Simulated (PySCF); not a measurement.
## Run report: C$_{2}$H$_{10}$BOPSi, spin–spin coupling calculation

C$_{2}$H$_{10}$BOPSi, SMILES CCOBP[SiH3], computed with wB97X/aug-pcSseg-1 indirect spin-spin coupling, non-relativistic, gas phase (PySCF 2.14.0).

The geometry comes from this level: GFN2-xTB. Figures and captions count atoms from 1; the log counts them from 0 in places.

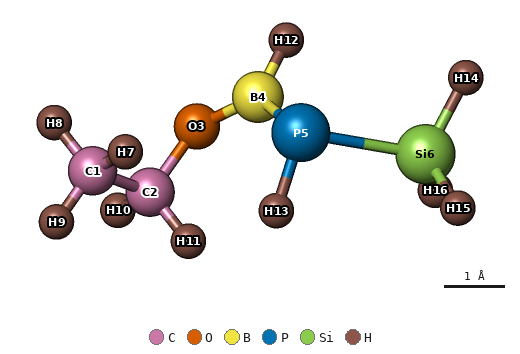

Figure 1. The structure as given in the input (ball-and-stick view, seen at a tilt; atoms are numbered from 1 in the order of the input).

### The input
```
{"job": {"kind": "j", "xc": "wB97X", "basis": "aug-pcSseg-1"}, "charge": 0, "multiplicity": 1}
C     -2.518338    -0.479919    -0.003202
C     -1.681475     0.781607     0.162135
O     -0.733375     0.640347     1.200341
B      0.398694    -0.041959     1.148715
P      1.094286    -1.037992    -0.308028
Si     3.071425    -0.052813    -0.543313
H     -1.873828    -1.319331    -0.262038
H     -3.032835    -0.710409     0.926630
H     -3.251835    -0.337700    -0.792457
H     -2.315728     1.630226     0.439945
H     -1.169623     1.016792    -0.781366
H      1.009864    -0.061669     2.152932
H      0.462618    -0.414211    -1.364725
H      3.963080    -0.639401     0.454683
H      3.505885    -0.371815    -1.903079
H      3.063586     1.407191    -0.384298
```

The first line tells a small driver script what to run in PySCF; the rest is the geometry in Å.

Hardware: 1 CPU thread, shared host.

Launched with:
```bash
OMP_NUM_THREADS=1 python <driver script> task.json out
```

### Log
```
coarse grid: 13792 points
cycle   1  E = -812.9638027733  dE =  6.178e-01  |g| = 6.130e-01  |ddm| = 4.860e+00
cycle   2  E = -812.9664878681  dE = -2.685e-03  |g| = 6.848e-01  |ddm| = 2.016e+00
cycle   3  E = -813.0443795788  dE = -7.789e-02  |g| = 6.127e-02  |ddm| = 9.364e-01
cycle   4  E = -813.0454302840  dE = -1.051e-03  |g| = 2.564e-02  |ddm| = 1.945e-01
cycle   5  E = -813.0456246401  dE = -1.944e-04  |g| = 4.725e-03  |ddm| = 7.279e-02
cycle   6  E = -813.0456357603  dE = -1.112e-05  |g| = 1.373e-03  |ddm| = 1.938e-02
cycle   7  E = -813.0456371410  dE = -1.381e-06  |g| = 5.373e-04  |ddm| = 7.043e-03
final grid: 122408 points
cycle   8  E = -813.0990675107  dE = -9.913e-05  |g| = 4.807e-03  |ddm| = 1.397e-01
cycle   9  E = -813.0990715079  dE = -3.997e-06  |g| = 2.844e-03  |ddm| = 2.519e-02
cycle  10  E = -813.0990730317  dE = -1.524e-06  |g| = 7.489e-04  |ddm| = 5.772e-03
cycle  11  E = -813.0990731477  dE = -1.160e-07  |g| = 3.697e-04  |ddm| = 2.328e-03
cycle  12  E = -813.0990731840  dE = -3.632e-08  |g| = 7.668e-05  |ddm| = 8.301e-04
cycle  13  E = -813.0990731880  dE = -4.062e-09  |g| = 2.499e-05  |ddm| = 3.996e-04
cycle  14  E = -813.0990731888  dE = -7.176e-10  |g| = 9.902e-06  |ddm| = 1.664e-04
```

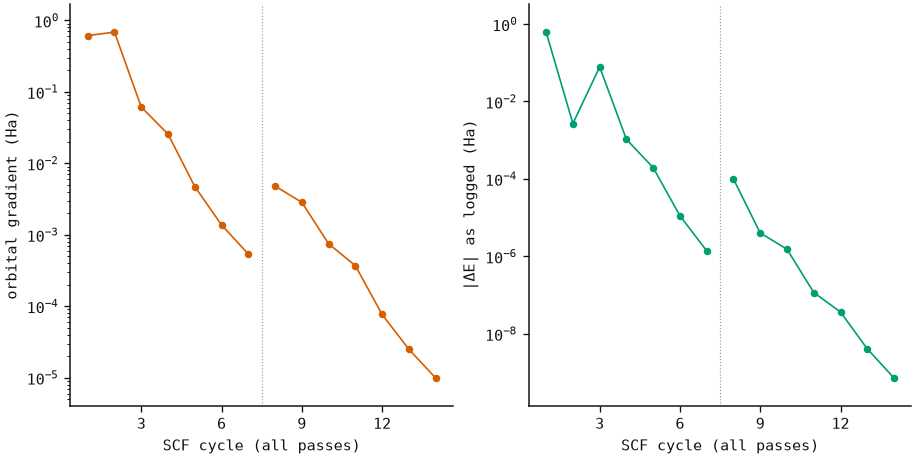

Figure 2. Convergence of the self-consistent field: orbital gradient and size of the energy change against the SCF cycle. The dotted line marks the change from a coarse to the final integration grid. The first 7 cycles use a coarse grid, the final grid takes over at cycle 8, and the field converges after 14 cycles in all.

```
converged SCF energy = -813.0990731888

Indirect spin-spin couplings (Hz)
  i      j    bonds     total        FC       PSO       DSO        SD
  0 C    1 C    1     51.073    51.406    -0.535     0.201         -
  0 C    2 O    2     -0.832    -1.024     0.194    -0.003         -
  0 C    3 B    3      0.991     1.005    -0.002    -0.024     0.011
  0 C    4 P    4      2.423     2.387     0.026     0.021    -0.011
  0 C    5 Si   5     -0.335    -0.354    -0.024     0.029     0.014
  0 C    6 H    1    131.990   130.075     1.190     0.726         -
  0 C    7 H    1    134.885   133.033     1.185     0.667         -
  0 C    8 H    1    128.410   126.483     1.291     0.636         -
  0 C    9 H    2     -1.942    -1.823     0.086    -0.205         -
  0 C   10 H    2     -1.781    -1.678     0.046    -0.150         -
  0 C   11 H    4     -0.503    -0.476     0.214    -0.241         -
  0 C   12 H    5      0.701     0.609    -0.111     0.203         -
  1 C    2 O    1      4.619     5.969    -1.216    -0.134         -
  1 C    3 B    2     -0.923    -0.698    -0.142    -0.097     0.013
  1 C    4 P    3      2.406     2.974    -0.514     0.019    -0.073
  1 C    5 Si   4      0.257     0.247    -0.015     0.020     0.005
  1 C    6 H    2     -4.327    -4.265     0.009    -0.071         -
  1 C    7 H    2     -3.836    -3.734     0.017    -0.119         -
  1 C    8 H    2      0.676     0.636     0.151    -0.111         -
  1 C    9 H    1    146.441   145.398     0.103     0.940         -
  1 C   10 H    1    140.220   139.068     0.135     1.017         -
  1 C   11 H    3      6.326     6.430     0.363    -0.467         -
  1 C   12 H    4      0.373     0.236    -0.234     0.371         -
  2 O    3 B    1    -19.258   -25.829     6.873    -0.139    -0.162
  2 O    4 P    2      6.165     0.205     6.218     0.010    -0.269
  2 O    5 Si   3      1.455     1.334     0.183    -0.012    -0.050
  2 O    6 H    3     -1.400    -1.345    -0.047    -0.008         -
  2 O    7 H    3     -1.055    -0.910    -0.117    -0.028         -
  2 O    8 H    3     -6.306    -6.468    -0.085     0.247         -
  2 O    9 H    2     -7.091    -6.760    -0.376     0.045         -
  2 O   10 H    2     -0.061     0.375    -0.520     0.084         -
  2 O   11 H    2    -12.888   -13.774     0.843     0.043         -
  2 O   12 H    3     -1.679    -1.971     0.324    -0.032         -
  2 O   14 H    4     -0.292    -0.332    -0.088     0.127         -
  3 B    4 P    1     58.941    67.891   -10.436     0.291     1.195
  3 B    5 Si   2      0.117     0.169    -0.024    -0.027    -0.002
  3 B    8 H    4     -0.166    -0.088     0.366    -0.435    -0.009
  3 B    9 H    3      3.065     3.082     0.728    -0.772     0.027
  3 B   10 H    3      1.918     2.093    -0.145    -0.020    -0.010
  3 B   11 H    1    146.568   146.332    -1.211     1.168     0.279
  3 B   12 H    2     -3.941    -3.474    -0.474     0.005     0.001
  3 B   13 H    3     -0.529    -0.392    -0.151     0.034    -0.020
  3 B   14 H    3      6.674     6.915     0.143    -0.390     0.006
  3 B   15 H    3      2.806     2.721    -0.141     0.222     0.003
  4 P    5 Si   1    -11.244    -8.873     6.292    -0.064    -8.600
  4 P    6 H    5      1.683     1.443    -0.061     0.547    -0.246
  4 P    7 H    5     -0.167    -0.154     0.256    -0.197    -0.071
  4 P    8 H    5     -0.661    -0.646     0.265    -0.202    -0.078
  4 P    9 H    4     -0.583    -0.213     0.165    -0.462    -0.073
  4 P   10 H    4      0.385     0.547    -0.077     0.312    -0.396
  4 P   11 H    2     40.627    42.570    -1.687    -0.090    -0.167
  4 P   12 H    1    169.924   159.753     9.064     0.691     0.415
  4 P   13 H    2     26.609    26.819    -0.003    -0.244     0.037
  4 P   14 H    2     16.952    17.221     0.023    -0.225    -0.067
  4 P   15 H    2     -1.816    -1.367     0.068    -0.390    -0.128
  5 Si   6 H    6     -0.487    -0.453    -0.036     0.091    -0.088
  5 Si  10 H    5     -0.209    -0.243     0.024    -0.024     0.033
  5 Si  11 H    3     -1.646    -1.692     0.027    -0.033     0.052
  5 Si  12 H    2      4.111     3.933     0.177     0.048    -0.046
  5 Si  13 H    1   -194.323  -194.362     0.672    -0.181    -0.453
  5 Si  14 H    1   -191.149  -191.200     0.668    -0.180    -0.438
  5 Si  15 H    1   -189.609  -189.645     0.648    -0.182    -0.429
  6 H    7 H    2     -9.977    -9.974     2.409    -2.412         -
  6 H    8 H    2    -11.023   -10.987     2.521    -2.557         -
  6 H    9 H    3     10.104    10.435     2.460    -2.791         -
  6 H   10 H    3      3.477     3.434     0.237    -0.195         -
  6 H   12 H    6      0.868     0.281    -1.335     1.923         -
  6 H   13 H    7     -0.305     0.006     0.216    -0.527         -
  6 H   14 H    7     -0.226     0.006     0.095    -0.327         -
  6 H   15 H    7     -0.198     0.014     0.247    -0.459         -
  7 H    8 H    2    -11.087   -10.985     2.636    -2.738         -
  7 H    9 H    3      3.288     3.356     0.397    -0.466         -
  7 H   10 H    3      9.882    10.214     2.442    -2.775         -
  7 H   13 H    7     -0.192     0.006     0.409    -0.607         -
  7 H   14 H    7     -0.234    -0.008     0.486    -0.713         -
  8 H    9 H    3      1.340     1.393     0.472    -0.525         -
  8 H   10 H    3      1.329     1.310     0.330    -0.311         -
  8 H   12 H    6      0.392     0.128    -0.002     0.266         -
  8 H   13 H    7     -0.247     0.000     0.493    -0.740         -
  8 H   14 H    7     -0.159    -0.013     0.307    -0.452         -
  9 H   10 H    2     -9.322    -9.231     1.962    -2.053         -
  9 H   11 H    4     -0.562    -0.427     1.416    -1.551         -
  9 H   13 H    6     -0.224     0.031     0.573    -0.828         -
  9 H   14 H    6     -0.189     0.037     0.503    -0.729         -
 10 H   11 H    4     -0.856    -0.630     1.213    -1.440         -
 10 H   12 H    5      0.564    -0.482    -2.415     3.460         -
 10 H   13 H    6     -0.378     0.029     0.310    -0.717         -
 10 H   14 H    6     -0.170    -0.013    -0.109    -0.049         -
 11 H   12 H    3      6.520     7.349     1.088    -1.917         -
 11 H   13 H    4      0.383     0.189    -0.393     0.587         -
 11 H   14 H    4     -0.760    -0.053     0.622    -1.329         -
 12 H   13 H    3      8.690     9.945     0.950    -2.205         -
 12 H   14 H    3      1.161     1.053    -0.146     0.254         -
 12 H   15 H    3      1.000     1.137     0.028    -0.165         -
 13 H   14 H    2     -3.101    -1.857     1.028    -2.271         -
 13 H   15 H    2      1.458     2.575     0.928    -2.046         -
 14 H   15 H    2      1.103     2.192     0.917    -2.007         -
```

### Key numbers

```tsv
quantity	value
outcome	converged
total energy	−813.099073 hartree
HOMO	−9.43 eV
LUMO	0.93 eV
dipole moment	1.95 D
wall time	2.3 min
peak memory	1.3 GiB
```

### Remarks

Settings chosen away from the usual ones: wB97X/aug-pcSseg-1.

Hardware: one thread of Arm Neoverse V1. The machine was shared with other jobs.
